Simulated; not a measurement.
**ScAs (model cell, started as CsCl type): following an unstable mode**

Aim: this structure of ScAs (model cell, started as CsCl type) is to be tested for unstable modes, and one is followed downhill.

Program: an electronic-structure code. Level of theory: DFT PBE, scalar-relativistic, plane waves, PAW; PAW set soft_1. Results are calculated unless marked as measured.

The structure was built from a prototype and need not be the compound's stable phase.

**1. The starting structure**

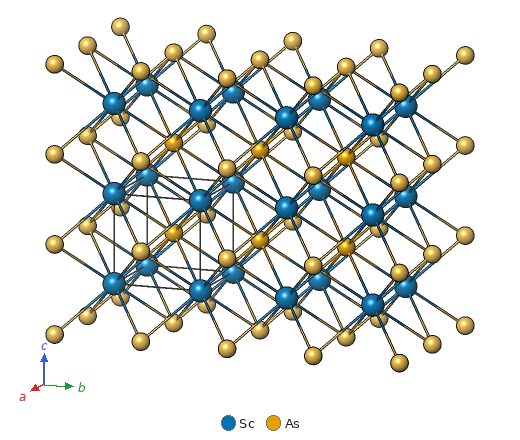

The cell as given, slightly off an axis (scandium blue, arsenic orange). 1×3×2 cells are drawn. Some periodic images of atoms are drawn too.

**2. Phonons on a q mesh**

The cell comes from relaxations at this level that are not shown. Stability and thermal properties need the whole zone. Linear response on a 4×4×4 q mesh gives force constants as far as a supercell of that size would.

Contents of input.yaml:

```yaml
crystal:
  lattice:
    - [3.3902362257, 0.0, 0.0]
    - [0.0, 3.3902362257, 0.0]
    - [0.0, 0.0, 3.3902362257]
  atoms:
    - { symbol: Sc, position: [0.0, 0.0, 0.0] }
    - { symbol: As, position: [0.5, 0.5, 0.5] }
kpoints:
  mp_grid: { grid: [12, 12, 12] }
hamiltonian:
  xc: pbe
  pseudopotentials: { kind: paw, paw: { folder: soft_1 } }
scf:
  occupations: { method: methfessel_paxton, width: 0.2 }
output:
  eigenvalues: true
phonons:
  method: dfpt
  qmesh: [4, 4, 4]
  temperatures: { t_max: 1000, t_step: 50 }
  qpath:
    path:
      - [[0.0, 0.0, 0.0], [0.0, 0.5, 0.0], [0.5, 0.5, 0.0], [0.0, 0.0, 0.0], [0.5, 0.5, 0.5], [0.0, 0.5, 0.0]]
      - [[0.5, 0.5, 0.5], [0.5, 0.5, 0.0]]
    npoints: 10
```

Started as:

```sh
$ dft run input.yaml --threads 4 --pin off --max-ram 10240MiB --backend cpu --events-out ev --progress --plain --runs-dir out
```

Numbers of over 12 decimals in the logs are rounded to 6 here.

The log of the run:

```text
Engine: dft, aarch64-unknown-linux-gnu
Pseudopotentials: kind: paw
Pseudopotential: Sc, paw, valence charge 11, recommended cutoff 420 eV (normal), soft_1/Sc.paw
Pseudopotential: As, paw, valence charge 15, recommended cutoff 420 eV (normal), soft_1/As.paw
Functional definition: PBE
  parameter kappa = 0.804
  parameter beta = 0.066725
  exchange = pbe_x(kappa = kappa, mu = beta*pi^2/3)
  correlation = pbe_c(beta = beta)
Crystal: 2 atoms, lattice volume = 38.966 Å³
Basis set: ecut = 420 eV, 751 PW (Γ), exchange–correlation on 48×48×48 points (8 copies of the dense FFT grid, shifted against one another)
Bands: 17, of which v1, the nominal top of the filled ones, is band 13 counted from 1 (12 counted from 0)
Symmetry: 48 space group operations
k-points: 84 of 1728
Non-local potential: Sc, projectors of the file, l = 0: 3, l = 1: 2, l = 2: 3, l = 3: 1
Non-local potential: As, projectors of the file, l = 0: 2, l = 1: 2, l = 2: 3, l = 3: 1
PAW form: soft (Blöchl's): semilocal exchange-correlation on the pseudo side does not see the compensation charge
PAW one-centre angular grid: Sc, 590 points (default); XC on 64 Gauss nodes
PAW one-centre angular grid: As, 590 points (default); XC on 64 Gauss nodes
Initial density: superposition of atomic densities (chi_scale 0.1, normalization cell, long waves kept (reshape's long-wave potential 0.00 eV rms))
Initial wavefunctions: pseudopotential atomic-orbital guess
Functional: x = pbe(κ = 0.804, μ = 0.219515), c = pbe(β = 0.066725)
SCF iter   1: F=—  HF=-6994.049105 eV  |F-HF|=—  |Δ(HF+E_count)|=         —  Δρ=4.68e-2  dr2=1.43e0  ethr=3.10e-3  ⟨swp⟩=5.0  Hψ=5850  notcnv=0
preconditioner: auto → none  [metal: Δε(μ)=0.005 eV  Ē_g=5.938 eV  σ=0.200 eV  W_gap=0.02  n_scr=6 (ndim 8)  ℏωp=16.8 eV  f_vac=0.000  D(μ)=3.20/eV (n_scr^D=32)  sad-step TF]
SCF iter   2: F=—  HF=-6993.856387 eV  |F-HF|=—  |Δ(HF+E_count)|=   1.93e-1  S|Δr|=    0.00e0  Δρ=2.90e-2  dr2=5.68e-1  ethr=3.10e-3  ⟨swp⟩=2.0  Hψ=2354  notcnv=0
SCF iter   3: F=—  HF=-6993.742599 eV  |F-HF|=—  |Δ(HF+E_count)|=   1.14e-1  S|Δr|=    0.00e0  Δρ=2.91e-3  dr2=3.18e-3  ethr=2.18e-3  ⟨swp⟩=2.4  Hψ=2326  notcnv=0
SCF iter   4: F=—  HF=-6993.737786 eV  |F-HF|=—  |Δ(HF+E_count)|=   4.81e-3  S|Δr|=    0.00e0  Δρ=1.38e-3  dr2=4.96e-4  ethr=1.22e-5  ⟨swp⟩=2.0  Hψ=2636  notcnv=0
SCF iter   5: F=—  HF=-6993.738312 eV  |F-HF|=—  |Δ(HF+E_count)|=   5.26e-4  S|Δr|=    0.00e0  Δρ=5.05e-4  dr2=8.43e-5  ethr=1.91e-6  ⟨swp⟩=3.0  Hψ=2838  notcnv=0
SCF iter   6: F=—  HF=-6993.738270 eV  |F-HF|=—  |Δ(HF+E_count)|=   4.16e-5  S|Δr|=    0.00e0  Δρ=1.02e-4  dr2=2.69e-6  ethr=3.24e-7  ⟨swp⟩=2.0  Hψ=2540  notcnv=0
SCF iter   7: F=—  HF=-6993.738272 eV  |F-HF|=—  |Δ(HF+E_count)|=   2.00e-6  S|Δr|=    0.00e0  Δρ=8.46e-6  dr2=1.71e-8  ethr=1.04e-8  ⟨swp⟩=2.9  Hψ=2697  notcnv=0
SCF iter   8: F=—  HF=-6993.738272 eV  |F-HF|=—  |Δ(HF+E_count)|=   1.44e-9  S|Δr|=    0.00e0  Δρ=5.88e-7  dr2=1.06e-10  ethr=6.57e-11  ⟨swp⟩=2.9  Hψ=2648  notcnv=0
SCF iter   9: F=-6993.738272 eV  HF=-6993.738272 eV  |F-HF|=9.09e-13  |Δ(HF+E_count)|=  8.37e-11  S|Δr|=    0.00e0  Δρ=2.74e-8  dr2=1.99e-13  ethr=1.00e-12  ⟨swp⟩=5.1  Hψ=6054  notcnv=0
the search or the solves at the SCF's close seem to have found levels that the self-consistency loop had missed (the run counts 1). By its estimate they hold under 1e-12 electrons; where the run keeps them, the occupations were computed again with them
SCF 1 converged in 9 iterations: F = -6993.738272 eV  dr2 = 1.99e-13
  greatest PAW one-centre occupation: 0.999 electrons in one spin orbital (limit 2), on the As atom at site 1 (counted from 0), in its partial waves of l = 2
Initial density: read from a saved state, or passed on in memory by an earlier SCF of this step, an earlier step, the calling program or the single point that the run made first
iter 1 solved again at ethr=1.95e-8 eV; its pass at ethr=3.10e-3 eV (dr2=5.08e-6 eV) is discarded
SCF iter   1: F=—  HF=-6993.738271 eV  |F-HF|=—  |Δ(HF+E_count)|=         —  Δρ=3.39e-7  dr2=2.12e-11  ethr=1.95e-8  ⟨swp⟩=2.9  Hψ=9774  notcnv=0
eigensolver tolerance schedule: the retry pair's looser diagonalisation over-reported the residual by 240026.83 of it (diagonalisation noise at an unbounded share of the residual, at the tolerance the schedule requests for it); recorded, not acted on — ethr = c·dr2/N_el stays at c = 1.0e-1
preconditioner: auto → none  [metal: Δε(μ)=0.032 eV  Ē_g=6.451 eV  σ=0.200 eV  W_gap=0.14  n_scr=6 (ndim 8)  ℏωp=16.8 eV  f_vac=0.000  D(μ)=1.79/eV (n_scr^D=18)]
SCF iter   2: F=—  HF=-6993.738272 eV  |F-HF|=—  |Δ(HF+E_count)|=   1.16e-6  S|Δr|=    0.00e0  Δρ=2.34e-7  dr2=1.26e-11  ethr=1.00e-12  ⟨swp⟩=2.8  Hψ=2831  notcnv=0
SCF iter   3: F=-6993.738272 eV  HF=-6993.738272 eV  |F-HF|=7.28e-12  |Δ(HF+E_count)|=  3.64e-12  S|Δr|=    0.00e0  Δρ=1.29e-7  dr2=3.55e-12  ethr=1.00e-12  ⟨swp⟩=2.5  Hψ=3226  notcnv=0
SCF 2 converged in 3 iterations: F = -6993.738272 eV  dr2 = 3.55e-12
phonons: the bands overlap, so this run is a metal and interpolates without the dipole-dipole term. If the crystal is really an insulator or semiconductor, its LO-TO splitting is missing
NSCF: frozen V_eff on 84 k-points
NSCF: frozen V_eff on 196 k-points
DFPT response loops at q = (0, 0, 0) (fractional): preconditioner auto → Kerker (q_TF=auto, 2.550 Å⁻¹) (partly filled bands, converged f_vac=0.000); β = 1.00, the filter's whole step (`scf.mixing.beta` (0.50) is not read by the response loops under this deck's `scf.mixing.preconditioner`; to damp them name `kerker` or `kerker_dos`, under which they read `scf.mixing.beta`, and type it under 1.00, their step now; both keys bind the ground state too); Broyden in place of MSR1
NSCF: frozen V_eff on 1176 k-points
DFPT response loops at q = (0, 0, 0.25) (fractional): mixed as the last ones told, above
NSCF: frozen V_eff on 686 k-points
DFPT response loops at q = (0, 0, -0.5) (fractional): mixed as the last ones told, above
NSCF: frozen V_eff on 2016 k-points
DFPT response loops at q = (0, 0.25, 0.25) (fractional): mixed as the last ones told, above
NSCF: frozen V_eff on 1176 k-points
DFPT response loops at q = (0, 0.25, -0.5) (fractional): mixed as the last ones told, above
NSCF: frozen V_eff on 686 k-points
DFPT response loops at q = (0, -0.5, -0.5) (fractional): mixed as the last ones told, above
NSCF: frozen V_eff on 1872 k-points
DFPT response loops at q = (0.25, 0.25, 0.25) (fractional): mixed as the last ones told, above
NSCF: frozen V_eff on 2016 k-points
DFPT response loops at q = (0.25, 0.25, -0.5) (fractional): mixed as the last ones told, above
NSCF: frozen V_eff on 1176 k-points
DFPT response loops at q = (0.25, -0.5, -0.5) (fractional): mixed as the last ones told, above
NSCF: frozen V_eff on 392 k-points
DFPT response loops at q = (-0.5, -0.5, -0.5) (fractional): mixed as the last ones told, above
SCF converged after 9 iterations
Stability not checked: this state was not tested for a lower state beside it, because cold or Methfessel-Paxton smearing, or corrected tetrahedra, fill the levels in a way that the test cannot read (fill_not_monotonic; see scf.lower_state_search)
Free energy (F): -6993.738272 eV
Harris-Foulkes:  -6993.738272 eV  (|F-HF|=9.09e-13)
Internal energy: -6993.739837 eV  (E = F + TS)
E sigma→0 (E₀):  -6993.738664 eV
Entropy (-TS):   0.001565 eV (0.783 meV/atom)
Fermi energy:    11.942920 eV
--- Per-component energies (eV) ---
  E_band       = -347.852992
  E_kinetic    = 306.360574
  E_local      = -2544.623522  (includes V_loc(G=0)·N_el)
  E_nonlocal   = -250.652877
  E_hartree    = 1303.693463
  E_xc         = -157.453402
  E_vxc        = -180.915714  (∫ρ·V_xc dr)
  E_paw        = -3004.211859  (= ΣΔE_a)
  E_vpaw       = -285.408410  (= ΣTr[D̂ρ^β])
  E_aug_tail   = 0.000047  (compensation charges beyond the density's cutoff)
  E_ewald      = -2646.852261
  E_smearing   = 0.001565  (= −TS)
  E_closure    = -0.000000  (closes the sum)
  Σ components = -6993.738272   (vs F -6993.738272, Δ=0.00e0)
--- Band table (eV; the first three rows and the last of 84) ---
  k-point 0: bands = [... 9 lower, -0.4392, 11.2674, 11.2674, 12.3125, 12.3125, 12.3125, 14.3139, 14.3139]
  k-point 1: bands = [... 9 lower, -0.3642, 10.6998, 11.3103, 12.1928, 12.1928, 12.4652, 14.3250, 14.4899]
  k-point 2: bands = [... 9 lower, -0.1469, 9.5309, 11.4324, 11.9256, 11.9256, 12.8491, 14.3555, 14.9295]
  k-point 83: bands = [... 9 lower, 3.2478, 7.7583, 7.7583, 7.7583, 15.0178, 15.0178, 15.0178, 15.2683]
--- Phonons (Γ-DFPT): 2 representative perturbations + reference (Σ response iterations 6) ---
  ASR residual: 1.250e-5 → 0.000e0 eV/Å²; symmetrization residual: 2.035e-6 eV/Å²
  ASR residual per site (eV/Å²): 1.25e-5 3.73e-6
  Γ frequencies (cm⁻¹): 0.00 0.00 0.00 116.77 116.77 116.77
--- Phonons (arbitrary-q DFPT): 10 irreducible q on the 4×4×4 mesh ---
  q = [0.0000, 0.0000, 0.0000] (star 1, of the zone-centre solve; hermiticity 2.89e-6, symmetrization 3.55e-11): -0.00 -0.00 0.00 116.77 116.77 116.77
  q = [0.0000, 0.0000, 0.2500] (star 6, 4 solved perturbations in 1848 linear systems a pass and spin channel, the states on 588 of 1728 k-point pairs; hermiticity 1.04e-6, symmetrization 2.09e-12): -94.59 -94.59 86.82 86.82 119.13 151.48
  q = [0.0000, 0.0000, -0.5000] (star 3, 4 solved perturbations in 1078 linear systems a pass and spin channel, the states on 343 of 1728 k-point pairs; hermiticity 1.07e-8, symmetrization 5.76e-9): -139.42 -139.42 51.98 51.98 158.23 192.89
  q = [0.0000, 0.2500, 0.2500] (star 12, 4 solved perturbations in 3108 linear systems a pass and spin channel, the states on 1008 of 1728 k-point pairs; hermiticity 4.14e-7, symmetrization 4.26e-13): -97.35 84.62 88.73 98.66 120.75 172.13
  q = [0.0000, 0.2500, -0.5000] (star 12, 6 solved perturbations on 588 of 1728 k-point pairs; hermiticity 6.76e-7, symmetrization 5.73e-8): -103.44 27.87 89.01 103.07 153.55 200.51
  q = [0.0000, -0.5000, -0.5000] (star 3, 4 solved perturbations in 1078 linear systems a pass and spin channel, the states on 343 of 1728 k-point pairs; hermiticity 6.27e-7, symmetrization 1.45e-11): -138.86 -104.26 79.62 79.62 199.39 199.39
  q = [0.2500, 0.2500, 0.2500] (star 8, 2 solved perturbations on 936 of 1728 k-point pairs; hermiticity 1.00e-7, symmetrization 8.51e-12): 75.82 75.82 101.54 137.63 145.54 145.54
  q = [0.2500, 0.2500, -0.5000] (star 12, 4 solved perturbations in 3108 linear systems a pass and spin channel, the states on 1008 of 1728 k-point pairs; hermiticity 9.19e-7, symmetrization 2.63e-8): 68.41 78.72 100.41 111.86 154.73 199.72
  q = [0.2500, -0.5000, -0.5000] (star 6, 4 solved perturbations in 1848 linear systems a pass and spin channel, the states on 588 of 1728 k-point pairs; hermiticity 4.87e-7, symmetrization 2.87e-9): 70.58 105.85 105.85 115.17 189.45 189.45
  q = [-0.5000, -0.5000, -0.5000] (star 1, 2 solved perturbations on 196 of 1728 k-point pairs; hermiticity 3.96e-10, symmetrization 1.98e-10): 114.85 114.85 114.85 174.89 174.89 174.89
  sum rule: each row above includes the acoustic sum rule's correction from the zone centre's row sums; it moved no ω² by more than (0.27 cm⁻¹)²
  mesh force constants: q→R imaginary residual 2.79e-18; ASR residual 1.250e-5 → 0.000e0 eV/Å²; symmetrization residual 2.665e-15 eV/Å²
  interpolated dispersion: 62 rows × 6 modes
  density of states and harmonic sums: on the 20×20×20 q-mesh, interpolated from the force constants of a 4×4×4 supercell (no non-analytic term)
  largest difference from the sums on the solved wave vectors: F 5.67e-2 eV, S 8.28e-5 and C_V 2.61e-5 eV/K
  zero-point energy: 0.036722 eV/cell   skipped modes (ω ≤ 0): 320, of them read as no rigid motion or as one in doubt: 317 (1.099e0 modes/cell left out, lowest -139.42 cm⁻¹)   left out of the sums: 1.83e-1 of the cell's modes: C_V's classical limit lies that fraction below 3 k_B per atom; for a crystal, a wire or a layer, F and S can be off by more, and a phonons.interpolated_qmesh denser along its periods is the remedy for the sampling
```

It took 3.6 min on 4 threads of Arm Neoverse V2, shared host; peak memory 1.9 GiB; 14 min of CPU time.

This step gave:

```yaml
volume_per_atom: 19.48 Å³
gap_on_the_k_mesh: 0 eV
sum_rule_residual_before_enforcement: 1.25e-5 eV/Å²
lowest_frequency_on_the_path: -139.4 cm⁻¹
point_group: m-3m
highest_frequency_on_the_path_or_at_a_solved_wavevector: 201.6 cm⁻¹
highest_optical_mode_at_the_zone_centre_no_lo_to_term: 116.8 cm⁻¹
lowest_optical_zone_centre_mode: 116.8 cm⁻¹
lowest_mode_on_the_q_mesh_acoustic_modes_at_gamma_apart: -139.4 cm⁻¹
```

Frequencies (cm⁻¹) solved at each irreducible wavevector; negative means imaginary. Frequencies by wavevector, by row:

```
q in reciprocal lattice units  star  mode 1  mode 2  mode 3  mode 4  mode 5  mode 6
                        0 0 0     1       0       0       0   116.8   116.8   116.8
                     0 0 0.25     6   -94.6   -94.6    86.8    86.8   119.1   151.5
                     0 0 -0.5     3  -139.4  -139.4      52      52   158.2   192.9
                  0 0.25 0.25    12   -97.3    84.6    88.7    98.7   120.8   172.1
                  0 0.25 -0.5    12  -103.4    27.9      89   103.1   153.6   200.5
                  0 -0.5 -0.5     3  -138.9  -104.3    79.6    79.6   199.4   199.4
               0.25 0.25 0.25     8    75.8    75.8   101.5   137.6   145.5   145.5
               0.25 0.25 -0.5    12    68.4    78.7   100.4   111.9   154.7   199.7
               0.25 -0.5 -0.5     6    70.6   105.8   105.8   115.2   189.4   189.4
               -0.5 -0.5 -0.5     1   114.8   114.8   114.8   174.9   174.9   174.9
```

Interpolated from a 4×4×4 q mesh. The phonon branches at the labelled points (cm⁻¹):

```
    point  branch 1  branch 2  branch 3  branch 4  branch 5  branch 6
        Γ         0         0         0       117       117       117
        X      -139      -139        52        52       158       193
        M      -139      -104        80        80       199       199
        Γ         0         0         0       117       117       117
        R       115       115       115       175       175       175
        X      -139      -139        52        52       158       193
jump to R       115       115       115       175       175       175
        M      -139      -104        80        80       199       199
```

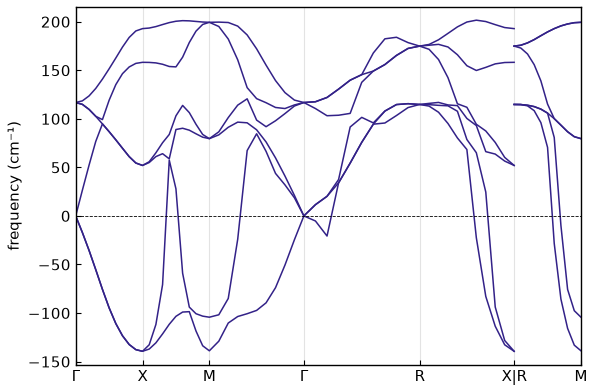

Phonon branches along the path.

Symmetry leaves 10 wavevectors to solve. The lowest mode among them, the acoustic zeros apart, lies at q = (0, 0, -0.5) and is imaginary, 139.4i cm⁻¹, so the energy falls along it.

**3. The mode frozen in, largest atomic shift 0 Å**

The mode followed lies at q = (0, 0, -0.5) with frequency 139.4i cm⁻¹ and is 2-fold degenerate, the softest among the wavevectors solved. At small amplitude the distorted cell has space group no. 11 by a symmetry search on the positions. The undistorted cell that holds it gives the zero of energy on the same k mesh.

System of this step: ScAs (model cell, started as CsCl type). The structure is cubic, space group Pm-3m (No. 221). The conventional cell has a = 3.390 Å, b = 3.390 Å, c = 3.390 Å, α = 90.00°, β = 90.00°, γ = 90.00°. Sc has 8 As at 2.94 Å nearest. As has 8 Sc at 2.94 Å nearest. Farther neighbours are not listed.

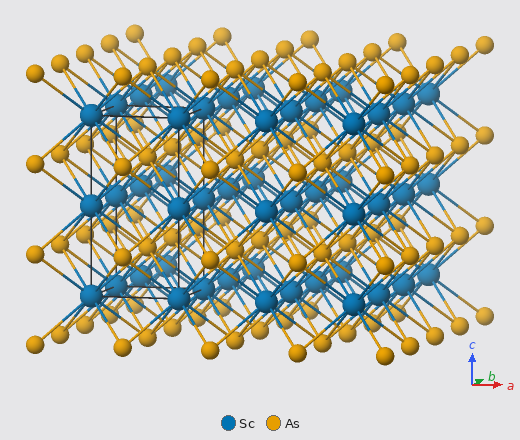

The cell of this step (scandium blue, arsenic orange). 3×3×1 cells are drawn. Some periodic images of atoms are drawn too.

input.yaml, the sections that differ from step 2:

```yaml
crystal:
  lattice:
    - [3.3902362257, 0.0, 0.0]
    - [0.0, 3.3902362257, 0.0]
    - [0.0, 0.0, 6.7804724514]
  atoms:
    - { symbol: Sc, position: [0.0, 0.0, 0.0] }
    - { symbol: Sc, position: [0.0, 0.0, 0.5] }
    - { symbol: As, position: [0.5, 0.5, 0.25] }
    - { symbol: As, position: [0.5, 0.5, 0.75] }
kpoints:
  mp_grid: { grid: [12, 12, 6] }
output:
  forces: true
  stress: true
  eigenvalues: true
# hamiltonian, scf: as in step 2
# phonons: removed
```

The log of the run:

```text
[...]
Crystal: 4 atoms, lattice volume = 77.933 Å³
Basis set: ecut = 420 eV, 1507 PW (Γ), exchange–correlation on 48×48×96 points (8 copies of the dense FFT grid, shifted against one another)
Bands: 32, of which v1, the nominal top of the filled ones, is band 26 counted from 1 (25 counted from 0)
Symmetry: 32 space group operations
[...]
k-points: 112 of 864
[...]
k-point 0: bands = [... 22 lower, 11.1905, 11.2674, 11.2674, 12.0332, 12.3125, 12.3125, 12.3125, 14.3139, ... 2 higher]
  k-point 1: bands = [... 22 lower, 11.2440, 11.2440, 11.3103, 11.9708, 12.1928, 12.1928, 12.4652, 14.3250, ... 2 higher]
  k-point 2: bands = [... 22 lower, 11.3990, 11.3990, 11.4324, 11.8107, 11.9256, 11.9256, 12.8491, 14.1266, ... 2 higher]
  k-point 111: bands = [... 22 lower, 7.9300, 7.9300, 10.0068, 10.0068, 12.3601, 12.3601, 13.8586, 13.8586, ... 2 higher]
[key lines of the parts left out:]
SCF converged after 8 iterations
Free energy (F): -13987.476545 eV
Fermi energy:    11.942920 eV
P = ⅓ Tr σ = -0.0099 GPa (-0.099 kbar)
```

Wall time 3 s (4 threads); peak memory 0.5 GiB; 11 s of CPU time.

Numbers from this step:

```yaml
pressure: -0.009883 GPa
energy_from_the_undistorted_cell: 0 meV/atom
```

The run ends at a pressure of -0.01 GPa.

**4. The mode frozen in, largest atomic shift 0.32 Å**

The atoms are moved along the unstable eigenvector, the largest shift by 0.32 Å, with the cell fixed.

input.yaml, the sections that differ from step 3:

```yaml
crystal:
  lattice:
    - [3.3902362257, 0.0, 0.0]
    - [0.0, 3.3902362257, 0.0]
    - [0.0, 0.0, 6.7804724514]
  atoms:
    - { symbol: Sc, position: [0.0878724313, 0.0344624878, 0.0] }
    - { symbol: Sc, position: [-0.0878724313, -0.0344624878, 0.5] }
    - { symbol: As, position: [0.5, 0.5, 0.25] }
    - { symbol: As, position: [0.5, 0.5, 0.75] }
# kpoints, hamiltonian, scf, output: as in step 3
```

The log of the run:

```text
[...]
Crystal: 4 atoms, lattice volume = 77.933 Å³
Basis set: ecut = 420 eV, 1507 PW (Γ), exchange–correlation on 48×48×96 points (8 copies of the dense FFT grid, shifted against one another)
Bands: 32, of which v1, the nominal top of the filled ones, is band 26 counted from 1 (25 counted from 0)
Symmetry: 4 space group operations
[...]
k-points: 296 of 864
[...]
k-point 0: bands = [... 22 lower, 11.0649, 11.2955, 11.4362, 11.4876, 12.0935, 12.3466, 13.4747, 13.8103, ... 2 higher]
  k-point 1: bands = [... 22 lower, 10.9867, 11.1067, 11.2042, 11.6698, 11.9721, 12.6819, 13.2491, 14.0184, ... 2 higher]
  k-point 2: bands = [... 22 lower, 10.9672, 11.0433, 11.2359, 11.7089, 12.0149, 12.8556, 13.2008, 14.1934, ... 2 higher]
  k-point 295: bands = [... 22 lower, 7.9436, 7.9436, 9.8341, 9.8341, 12.3327, 12.3327, 13.9743, 13.9743, ... 2 higher]
[key lines of the parts left out:]
SCF converged after 8 iterations
Free energy (F): -13987.586522 eV
Fermi energy:    11.926988 eV
P = ⅓ Tr σ = 1.4133 GPa (14.133 kbar)
```

Run time: 7.6 s. Hardware: 4 threads; peak memory 0.78 GiB.

Numbers from this step:

```
pressure                         : 1.413 GPa
energy from the undistorted cell : -27.55 meV/atom
```

The energy, extrapolated to zero smearing, is -27.55 meV/atom against the undistorted cell.

The run ends at a pressure of 1.41 GPa, with forces up to 0.031 eV/Å.

(Continued in part 2 of 3.)

[Logs are printed without paths, hosts, clocks, repeated set-up lines and the standing remarks that a program may print on its own settings, such as how far it seeks lower states.]

[Hosts, paths, dates, database ids (printed as entryN), source tags and the programs' standing remarks are cut or masked in the printed files.]
